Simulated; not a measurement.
# Sr on Al(100): change of the work function, part 3 of 5

Aim: the work function of Al(100) at several coverages of Sr (hollow site), and the dipole that each adsorbate carries.

Plane-wave DFT, r2SCAN, built-in PAW (the session's first sound run).

So far, work function, upper face (eV): step 2 (the clean slab) 4.40.

**3. The covered slab, k-mesh 3×3×1, coverage 0.0625 ML (continued)**

Running mean over 2.025 Å of the planar mean; the ramp of the sawtooth is left out. The electron's electrostatic potential energy less the Fermi level by z:

```csv
z (Å),electron's electrostatic potential energy less the Fermi level (eV)
4,4.39
5,4.39
6,4.33
7,3.57
8,-0.510
9,-4.22
10,-4.61
11,-4.68
12,-4.83
13,-4.72
14,-4.74
15,-4.25
16,-0.832
17,1.93
18,2.09
19,2.60
20,2.69
21,2.69
22,2.70
23,2.70
```

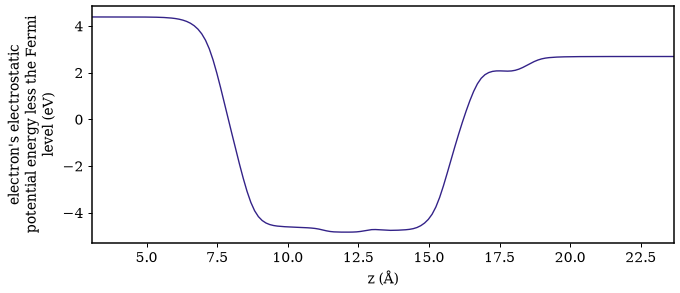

Electron's electrostatic potential energy less the Fermi level against z.

The relaxation took 4 steps and lowered the energy by 0.32 eV; the largest force on the free atoms ends at 0.0036 eV/Å.

The covered face has 2.70 eV, -1.71 eV against the clean one; the bare back face has moved by -0.01 eV, a measure of how thin the slab is.

**4. Adsorbate added, k-mesh 4×4×1, coverage 0.111 ML**

System of this step: Sr/Al(100). The cell holds 37 atoms: 36 Al and 1 Sr. Its edges and angles: a = 8.591 Å, b = 8.591 Å, c = 26.744 Å, α = 90.0°, β = 90.0°, γ = 90.0°. Vacuum lies along c.

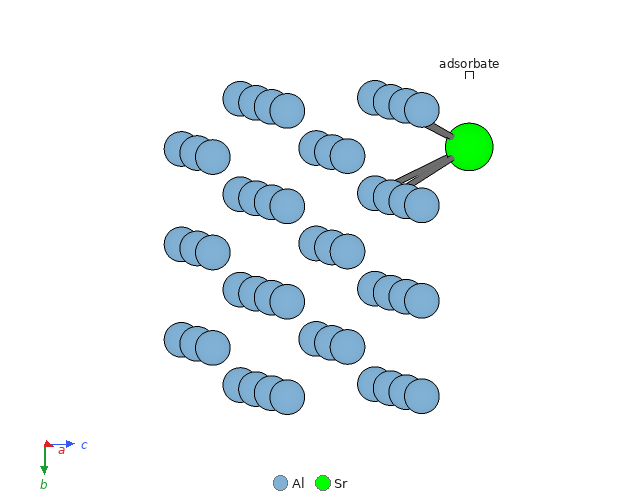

The cell of this step (aluminium light blue, strontium green). Bonds to atoms that aren't drawn are left out. Some periodic images of atoms are drawn too.

Another coverage, to see how the dipoles act on each other as their distance changes.

The input, input.yaml:

```yaml
crystal:
  lattice:
    - [8.5913473914, 0.0, 0.0]
    - [0.0, 8.5913473914, 0.0]
    - [0.0, 0.0, 26.7442541954]
  atoms:
    - { symbol: Al, position: [0.1666666667, 0.1666666667, 0.3365208816] }
    - { symbol: Al, position: [0.0, 0.0, 0.41223808] }
    - { symbol: Al, position: [0.1666666667, 0.1666666667, 0.4896053322] }
    - { symbol: Al, position: [0.0, 0.0, 0.565199976] }
    - { symbol: Al, position: [0.1666666667, 0.5, 0.3365208816] }
    - { symbol: Al, position: [0.0, 0.3333333333, 0.41223808] }
    - { symbol: Al, position: [0.1666666667, 0.5, 0.4896053322] }
    - { symbol: Al, position: [0.0, 0.3333333333, 0.565199976] }
    - { symbol: Al, position: [0.1666666667, 0.8333333333, 0.3365208816] }
    - { symbol: Al, position: [0.0, 0.6666666667, 0.41223808] }
    - { symbol: Al, position: [0.1666666667, 0.8333333333, 0.4896053322] }
    - { symbol: Al, position: [0.0, 0.6666666667, 0.565199976] }
    - { symbol: Al, position: [0.5, 0.1666666667, 0.3365208816] }
    - { symbol: Al, position: [0.3333333333, 0.0, 0.41223808] }
    - { symbol: Al, position: [0.5, 0.1666666667, 0.4896053322] }
    - { symbol: Al, position: [0.3333333333, 0.0, 0.565199976] }
    - { symbol: Al, position: [0.5, 0.5, 0.3365208816] }
    - { symbol: Al, position: [0.3333333333, 0.3333333333, 0.41223808] }
    - { symbol: Al, position: [0.5, 0.5, 0.4896053322] }
    - { symbol: Al, position: [0.3333333333, 0.3333333333, 0.565199976] }
    - { symbol: Al, position: [0.5, 0.8333333333, 0.3365208816] }
    - { symbol: Al, position: [0.3333333333, 0.6666666667, 0.41223808] }
    - { symbol: Al, position: [0.5, 0.8333333333, 0.4896053322] }
    - { symbol: Al, position: [0.3333333333, 0.6666666667, 0.565199976] }
    - { symbol: Al, position: [0.8333333333, 0.1666666667, 0.3365208816] }
    - { symbol: Al, position: [0.6666666667, 0.0, 0.41223808] }
    - { symbol: Al, position: [0.8333333333, 0.1666666667, 0.4896053322] }
    - { symbol: Al, position: [0.6666666667, 0.0, 0.565199976] }
    - { symbol: Al, position: [0.8333333333, 0.5, 0.3365208816] }
    - { symbol: Al, position: [0.6666666667, 0.3333333333, 0.41223808] }
    - { symbol: Al, position: [0.8333333333, 0.5, 0.4896053322] }
    - { symbol: Al, position: [0.6666666667, 0.3333333333, 0.565199976] }
    - { symbol: Al, position: [0.8333333333, 0.8333333333, 0.3365208816] }
    - { symbol: Al, position: [0.6666666667, 0.6666666667, 0.41223808] }
    - { symbol: Al, position: [0.8333333333, 0.8333333333, 0.4896053322] }
    - { symbol: Al, position: [0.6666666667, 0.6666666667, 0.565199976] }
    - { symbol: Sr, position: [0.1666666667, 0.1666666667, 0.6634791184] }
kpoints:
  mp_grid: { grid: [4, 4, 1] }
hamiltonian:
  xc: r2scan
scf:
  occupations: { method: fermi_dirac, width: 0.1 }
  convergence: { dr2_threshold: 1.0e-08 }
efield:
  axis: 3
  dipole_correction: true
  ramp_position: 0.97
  ramp_width: 0.06
relax:
  f_tol: 0.02
  max_steps: 60
  constraints:
    - { sites: [0, 1, 4, 5, 8, 9, 12, 13, 16, 17, 20, 21, 24, 25, 28, 29, 32, 33] }
output:
  bader: true
  write_potential: true
  write_density: true
  volumetric_format: npy
```

Run with:

```console
$ dft run input.yaml --threads 4 --pin off --max-ram 12288MiB --backend cpu --events-out ev --progress --plain --runs-dir out
```

Numbers of over 12 decimals in the logs are rounded to 6 here.

The program printed:

```text
[...]
Crystal: 37 atoms, lattice volume = 1974.027 Å³
Basis set: ecut = 500 eV, 50153 PW (Γ), exchange–correlation on 256×256×800 points (64 copies of the dense FFT grid, shifted against one another)
Bands: 96, of which v1, the nominal top of the filled ones, is band 59 counted from 1 (58 counted from 0)
Symmetry: 8 space group operations
[...]
k-points: 6 of 16
[...]
SCF iter   1: F=—  HF=-23000.090995 eV  |F-HF|=—  |Δ(HF+E_count)|=         —  Δρ=2.39e-3  dr2=1.63e0  dr2_τ=1.24e-1  ethr=1.77e-3  p=0.731 e·Å  D=6.70e-2 V/Å  ΔV_dip=-1.79 eV  dr2_dipole=8.01e-1  V_vac-E_F(+/−)=2.28/4.07 eV  ⟨swp⟩=18.5  Hψ=5249  notcnv=0  defer=5
[...]
SCF iter  11: F=-23000.300930 eV  HF=-23000.300930 eV  |F-HF|=4.43e-9  |Δ(HF+E_count)|=   2.59e-8  Δρ=2.02e-7  dr2=3.60e-9  dr2_τ=3.97e-11  ethr=8.47e-12  p=0.950 e·Å  D=8.71e-2 V/Å  ΔV_dip=-2.33 eV  dr2_dipole=1.10e-10  V_vac-E_F(+/−)=2.05/4.38 eV  ⟨swp⟩=12.8  Hψ=4332  notcnv=0
SCF 1 converged in 11 iterations: F = -23000.300930 eV  dr2 = 3.60e-9
[...]
relax step   1: F+E_penalty+E_count = -23000.30092999 eV  Δ(F+E_penalty+E_count) = +0.000e0 eV  max|allowed force component| = 5.382e-1 eV/Å  Δτ_max = 0.0000 Å  (11 SCF iters, accepted)
[...]
SCF iter  11: F=-23000.478689 eV  HF=-23000.478689 eV  |F-HF|=2.23e-9  |Δ(HF+E_count)|=   6.91e-9  Δρ=1.37e-7  dr2=8.80e-10  dr2_τ=1.42e-11  ethr=8.47e-12  p=1.005 e·Å  D=9.21e-2 V/Å  ΔV_dip=-2.46 eV  dr2_dipole=6.02e-11  V_vac-E_F(+/−)=1.92/4.39 eV  ⟨swp⟩=11.7  Hψ=4179  notcnv=0
SCF 2 converged in 11 iterations: F = -23000.478689 eV  dr2 = 8.80e-10
relax step   2: F+E_penalty+E_count = -23000.47868853 eV  Δ(F+E_penalty+E_count) = -1.778e-1 eV  max|allowed force component| = 2.730e-1 eV/Å  Δτ_max = 0.1948 Å  (11 SCF iters, accepted)
SCF iter   1: F=—  HF=-23000.267634 eV  |F-HF|=—  |Δ(HF+E_count)|=         —  Δρ=1.53e-3  dr2=2.81e-1  dr2_τ=8.29e-1  ethr=1.86e-3  p=1.005 e·Å  D=9.21e-2 V/Å  ΔV_dip=-2.46 eV  dr2_dipole=5.89e-2  V_vac-E_F(+/−)=1.93/4.40 eV  ⟨swp⟩=6.5  Hψ=2099  notcnv=0  defer=8
[...]
SCF iter   9: F=-23000.509398 eV  HF=-23000.509398 eV  |F-HF|=1.96e-9  |Δ(HF+E_count)|=   1.48e-8  Δρ=4.44e-7  dr2=9.50e-9  dr2_τ=3.07e-10  ethr=8.47e-12  p=1.021 e·Å  D=9.36e-2 V/Å  ΔV_dip=-2.50 eV  dr2_dipole=1.02e-11  V_vac-E_F(+/−)=1.89/4.39 eV  ⟨swp⟩=11.0  Hψ=5004  notcnv=0
SCF 3 converged in 9 iterations: F = -23000.509398 eV  dr2 = 9.50e-9
relax step   3: F+E_penalty+E_count = -23000.50939773 eV  Δ(F+E_penalty+E_count) = -3.071e-2 eV  max|allowed force component| = 7.775e-2 eV/Å  Δτ_max = 0.1620 Å  (9 SCF iters, accepted)
SCF iter   1: F=—  HF=-23000.500341 eV  |F-HF|=—  |Δ(HF+E_count)|=         —  Δρ=2.24e-4  dr2=3.88e-3  dr2_τ=2.45e-2  ethr=5.66e-5  p=1.021 e·Å  D=9.36e-2 V/Å  ΔV_dip=-2.50 eV  dr2_dipole=5.70e-4  V_vac-E_F(+/−)=1.89/4.39 eV  ⟨swp⟩=4.0  Hψ=1643  notcnv=0  defer=16
[...]
SCF iter   8: F=-23000.510843 eV  HF=-23000.510843 eV  |F-HF|=2.77e-9  |Δ(HF+E_count)|=   1.76e-8  Δρ=2.64e-7  dr2=9.30e-9  dr2_τ=8.52e-11  ethr=8.47e-12  p=1.020 e·Å  D=9.35e-2 V/Å  ΔV_dip=-2.50 eV  dr2_dipole=2.18e-9  V_vac-E_F(+/−)=1.89/4.39 eV  ⟨swp⟩=12.5  Hψ=4536  notcnv=0
SCF 4 converged in 8 iterations: F = -23000.510843 eV  dr2 = 9.30e-9
relax step   4: F+E_penalty+E_count = -23000.51084340 eV  Δ(F+E_penalty+E_count) = -1.446e-3 eV  max|allowed force component| = 7.245e-3 eV/Å  Δτ_max = 0.0277 Å  (8 SCF iters, accepted)
[...]
SCF iter   2: F=-23000.510843 eV  HF=-23000.510843 eV  |F-HF|=7.86e-10  |Δ(HF+E_count)|=   2.42e-9  Δρ=1.38e-7  dr2=2.94e-9  dr2_τ=1.80e-11  ethr=7.85e-12  p=1.020 e·Å  D=9.35e-2 V/Å  ΔV_dip=-2.50 eV  dr2_dipole=9.40e-10  V_vac-E_F(+/−)=1.89/4.39 eV  ⟨swp⟩=11.0  Hψ=3879  notcnv=0
SCF 5 converged in 2 iterations: F = -23000.510843 eV  dr2 = 2.94e-9
[...]
SCF converged after 2 iterations
Free energy (F): -23000.510843 eV
[...]
Internal energy: -22999.979187 eV  (E = F + TS)
E sigma→0 (E₀):  -23000.245015 eV
Entropy (-TS):   -0.531657 eV (-14.369 meV/atom)
Fermi energy:    0.459159 eV
Dipole field:    D = 0.093541 V/Å  (p = 1.020451 e·Å, saw-weighted, corrected)
Work function:   Φ+ = 1.8880 eV   Φ− = 4.3897 eV
[...]
--- Forces (eV/Å), atoms counted from 1 ---
  atom   1  Al    -0.00000000     0.00000000     0.09238194
  atom   2  Al    -0.02590404    -0.02590404    -0.01776315
  atom   3  Al     0.00000000     0.00000000     0.00222831
  atom   4  Al     0.00009970     0.00009970     0.00085241
  atom   5  Al     0.00000000     0.03514359     0.05398456
  atom   6  Al    -0.02590404     0.02590404    -0.01776315
  atom   7  Al     0.00000000    -0.00042040     0.00049126
  atom   8  Al     0.00009970    -0.00009970     0.00085241
  atom   9  Al     0.00000000    -0.03514359     0.05398456
  atom  10  Al    -0.01644215     0.00000000    -0.05853035
  atom  11  Al     0.00000000     0.00042040     0.00049126
  atom  12  Al     0.00091349     0.00000000    -0.00018684
  atom  13  Al     0.03514359     0.00000000     0.05398456
  atom  14  Al     0.02590404    -0.02590404    -0.01776315
  atom  15  Al    -0.00042040     0.00000000     0.00049126
  atom  16  Al    -0.00009970     0.00009970     0.00085241
  atom  17  Al     0.00735323     0.00735323     0.02843738
  atom  18  Al     0.02590404     0.02590404    -0.01776315
  atom  19  Al     0.00040768     0.00040768     0.00068836
  atom  20  Al    -0.00009970    -0.00009970     0.00085241
  atom  21  Al     0.00735323    -0.00735323     0.02843738
  atom  22  Al     0.01644215     0.00000000    -0.05853035
  atom  23  Al     0.00040768    -0.00040768     0.00068836
  atom  24  Al    -0.00091349     0.00000000    -0.00018684
  atom  25  Al    -0.03514359     0.00000000     0.05398456
  atom  26  Al     0.00000000    -0.01644215    -0.05853035
  atom  27  Al     0.00042040     0.00000000     0.00049126
  atom  28  Al     0.00000000     0.00091349    -0.00018684
  atom  29  Al    -0.00735323     0.00735323     0.02843738
  atom  30  Al     0.00000000     0.01644215    -0.05853035
  atom  31  Al    -0.00040768     0.00040768     0.00068836
  atom  32  Al     0.00000000    -0.00091349    -0.00018684
  atom  33  Al    -0.00735323    -0.00735323     0.02843738
  atom  34  Al     0.00000000     0.00000000    -0.11866500
  atom  35  Al    -0.00040768    -0.00040768     0.00068836
  atom  36  Al     0.00000000     0.00000000    -0.00063749
  atom  37  Sr     0.00000000     0.00000000    -0.00724935
  max |Σ_I F_I| component: 4.71e-5 eV/Å
--- Band table (eV; the first three rows and the last of 6) ---
  k-point 0: bands = [... 55 lower, 0.0336, 0.0721, 0.1348, 0.1774, 0.1774, 0.2365, 0.3526, 0.4434, ... 33 higher]
  k-point 1: bands = [... 55 lower, -0.1965, 0.2568, 0.2980, 0.5378, 0.5699, 0.8334, 0.8426, 0.9184, ... 33 higher]
  k-point 2: bands = [... 55 lower, -0.5358, 0.3166, 0.4835, 0.5535, 0.5920, 0.6598, 0.7573, 1.0852, ... 33 higher]
  k-point 5: bands = [... 55 lower, 0.6357, 0.7119, 0.7258, 0.8487, 0.9092, 0.9141, 1.0009, 1.0311, ... 33 higher]
--- Relaxed structure (4 steps of the walk, 4 accepted, 0 SCFs on fresh bases) ---
  F+E_penalty+E_count = -23000.51084340 eV   max|allowed force component| = 7.245e-3 eV/Å
  atoms:
    - { symbol: Al, position: [0.166667, 0.166667, 0.336521] }
    - { symbol: Al, position: [1.6666659794015235e-11, 1.6666659794015235e-11, 0.41223808] }
    - { symbol: Al, position: [0.166667, 0.166667, 0.486640] }
    - { symbol: Al, position: [-0.00413288, -0.00413288, 0.559286] }
    - { symbol: Al, position: [0.166667, 0.500000, 0.336521] }
    - { symbol: Al, position: [1.6666659794015235e-11, 0.333333, 0.41223808] }
    - { symbol: Al, position: [0.166667, 0.500763, 0.485734] }
    - { symbol: Al, position: [-0.00413288, 0.337466, 0.559286] }
    - { symbol: Al, position: [0.166667, 0.833333, 0.336521] }
    - { symbol: Al, position: [1.6666659794015235e-11, 0.666667, 0.41223808] }
    - { symbol: Al, position: [0.166667, 0.832570, 0.485734] }
    - { symbol: Al, position: [8.210101561366922e-5, 0.666667, 0.560969] }
    - { symbol: Al, position: [0.500000, 0.166667, 0.336521] }
    - { symbol: Al, position: [0.333333, 1.6666659794015235e-11, 0.41223808] }
    - { symbol: Al, position: [0.500763, 0.166667, 0.485734] }
    - { symbol: Al, position: [0.337466, -0.00413288, 0.559286] }
    - { symbol: Al, position: [0.500000, 0.500000, 0.336521] }
    - { symbol: Al, position: [0.333333, 0.333333, 0.41223808] }
    - { symbol: Al, position: [0.500939, 0.500939, 0.485784] }
    - { symbol: Al, position: [0.337466, 0.337466, 0.559286] }
    - { symbol: Al, position: [0.500000, 0.833333, 0.336521] }
    - { symbol: Al, position: [0.333333, 0.666667, 0.41223808] }
    - { symbol: Al, position: [0.500939, 0.832395, 0.485784] }
    - { symbol: Al, position: [0.333251, 0.666667, 0.560969] }
    - { symbol: Al, position: [0.833333, 0.166667, 0.336521] }
    - { symbol: Al, position: [0.666667, 1.6666659794015235e-11, 0.41223808] }
    - { symbol: Al, position: [0.832570, 0.166667, 0.485734] }
    - { symbol: Al, position: [0.666667, 8.210101561366922e-5, 0.560969] }
    - { symbol: Al, position: [0.833333, 0.500000, 0.336521] }
    - { symbol: Al, position: [0.666667, 0.333333, 0.41223808] }
    - { symbol: Al, position: [0.832395, 0.500939, 0.485784] }
    - { symbol: Al, position: [0.666667, 0.333251, 0.560969] }
    - { symbol: Al, position: [0.833333, 0.833333, 0.336521] }
    - { symbol: Al, position: [0.666667, 0.666667, 0.41223808] }
    - { symbol: Al, position: [0.832395, 0.832395, 0.485784] }
    - { symbol: Al, position: [0.666667, 0.666667, 0.561069] }
    - { symbol: Sr, position: [0.166667, 0.166667, 0.651172] }
--- Bader charges: 37 sites ---
  site symbol  charge [e]  shift [e]
     0     Al      0.0239     0.0000
     1     Al     -0.0071     0.0000
     2     Al     -0.0171     0.0000
     3     Al     -0.2426     0.0000
     4     Al      0.0105     0.0000
     5     Al     -0.0072     0.0000
     6     Al     -0.0229     0.0000
     7     Al     -0.2427     0.0000
     8     Al      0.0105     0.0000
     9     Al     -0.0008     0.0000
    10     Al     -0.0229     0.0000
    11     Al     -0.0540     0.0000
    12     Al      0.0105     0.0000
    13     Al     -0.0071     0.0000
    14     Al     -0.0229     0.0000
    15     Al     -0.2426     0.0000
    16     Al      0.0045     0.0000
    17     Al     -0.0072     0.0000
    18     Al      0.0110     0.0000
    19     Al     -0.2427     0.0000
    20     Al      0.0045     0.0000
    21     Al     -0.0008     0.0000
    22     Al      0.0110     0.0000
    23     Al     -0.0540     0.0000
    24     Al      0.0105     0.0000
    25     Al     -0.0008     0.0000
    26     Al     -0.0229     0.0000
    27     Al     -0.0540     0.0000
    28     Al      0.0045     0.0000
    29     Al     -0.0008     0.0000
    30     Al      0.0110     0.0000
    31     Al     -0.0540     0.0000
    32     Al      0.0045     0.0000
    33     Al     -0.0040     0.0000
    34     Al      0.0110     0.0000
    35     Al     -0.0318     0.0000
    36     Sr      1.2354     0.0000
  estimated error of the sums over rays = 3.7e-4 e
```

Wall time 7.9 min (4 threads of Arm Neoverse V1, shared host); peak memory 6.8 GiB.

Step by step:

```csv
step,energy less that of the first step (eV),largest force component (eV/Å)
1,0.0000,0.5382
2,-0.1778,0.2730
3,-0.2085,0.0777
4,-0.2099,0.0072
```

The run keeps the 8 symmetry operations that it works with, so distortions that break them were not tested.

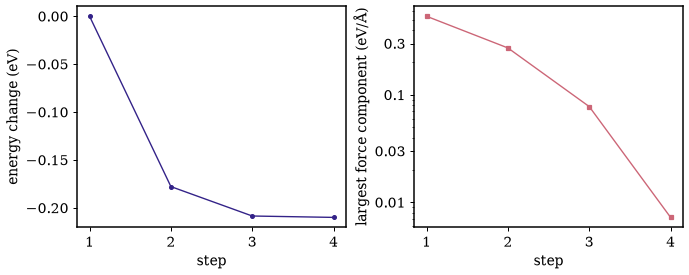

Energy and largest force along the relaxation.

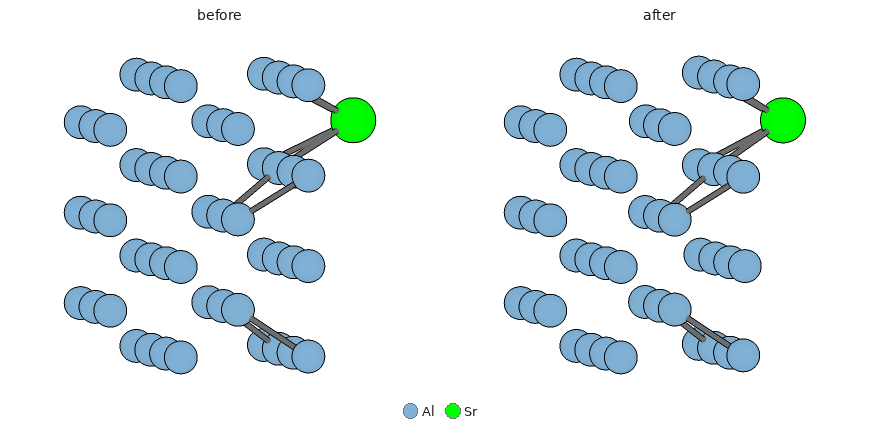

Before and after, at one scale. Bonds to atoms that aren't drawn are left out.

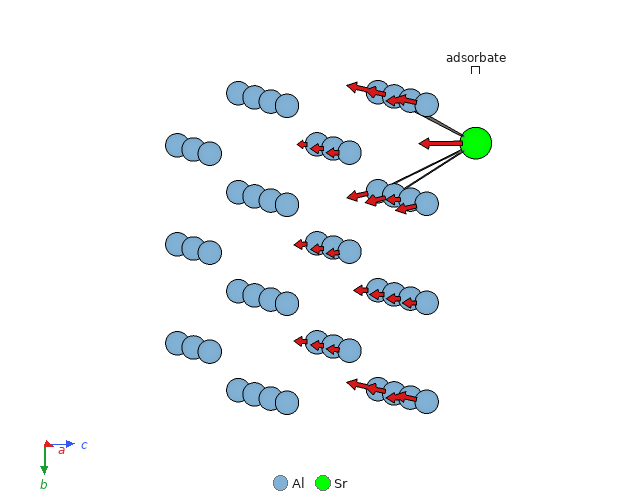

Displacements in the relaxation, exaggerated; the longest in the cell stands for 0.33 Å. Bonds to atoms that aren't drawn are left out. Some periodic images of atoms are drawn too.

The atoms that moved most (Å):

```csv
atom,dx,dy,dz,length
Sr37,0.000,0.000,-0.329,0.329
Al4,-0.036,-0.036,-0.158,0.166
Al16,0.036,-0.036,-0.158,0.166
Al8,-0.036,0.036,-0.158,0.166
Al20,0.036,0.036,-0.158,0.166
Al28,0.000,0.001,-0.113,0.113
Al24,-0.001,0.000,-0.113,0.113
Al32,0.000,-0.001,-0.113,0.113
```

Final coordinates:

```xyz
37
Lattice="8.5913 0.0000 0.0000 0.0000 8.5913 0.0000 0.0000 0.0000 26.7443" Properties=species:S:1:pos:R:3
Al    1.4319    1.4319    9.0000
Al    0.0000    0.0000   11.0250
Al    1.4319    1.4319   13.0148
Al   -0.0355   -0.0355   14.9577
Al    1.4319    4.2957    9.0000
Al    0.0000    2.8638   11.0250
Al    1.4319    4.3022   12.9906
Al   -0.0355    2.8993   14.9577
Al    1.4319    7.1595    9.0000
Al    0.0000    5.7276   11.0250
Al    1.4319    7.1529   12.9906
Al    0.0007    5.7276   15.0027
Al    4.2957    1.4319    9.0000
Al    2.8638    0.0000   11.0250
Al    4.3022    1.4319   12.9906
Al    2.8993   -0.0355   14.9577
Al    4.2957    4.2957    9.0000
Al    2.8638    2.8638   11.0250
Al    4.3037    4.3037   12.9919
Al    2.8993    2.8993   14.9577
Al    4.2957    7.1595    9.0000
Al    2.8638    5.7276   11.0250
Al    4.3037    7.1514   12.9919
Al    2.8631    5.7276   15.0027
Al    7.1595    1.4319    9.0000
Al    5.7276    0.0000   11.0250
Al    7.1529    1.4319   12.9906
Al    5.7276    0.0007   15.0027
Al    7.1595    4.2957    9.0000
Al    5.7276    2.8638   11.0250
Al    7.1514    4.3037   12.9919
Al    5.7276    2.8631   15.0027
Al    7.1595    7.1595    9.0000
Al    5.7276    5.7276   11.0250
Al    7.1514    7.1514   12.9919
Al    5.7276    5.7276   15.0054
Sr    1.4319    1.4319   17.4151
```

This step gave:

```
energy at zero smearing        : -23000.2450 eV
work function, upper face      : 1.888 eV
dipole along the normal        : 1.020 e·Å
step between the vacuum levels : -2.502 eV
```

The relaxation took 4 steps and lowered the energy by 0.21 eV; the largest force on the free atoms ends at 0.0072 eV/Å.

The covered face has 1.89 eV, -2.52 eV against the clean one; the bare back face has moved by -0.01 eV, a measure of how thin the slab is.

[end of part 3 of 5]

[Logs are printed without paths, hosts, clocks, repeated set-up lines and the standing remarks that a program may print on its own settings, such as how far it seeks lower states.]

[Hosts, paths, dates, database ids (printed as entryN), source tags and the programs' standing remarks are cut or masked in the printed files.]

[Maps of the electrostatic potential energy from the program leave out the sawtooth potential of an applied field or a dipole correction, so their vacuum need not be flat; planar profiles and work functions include it.]
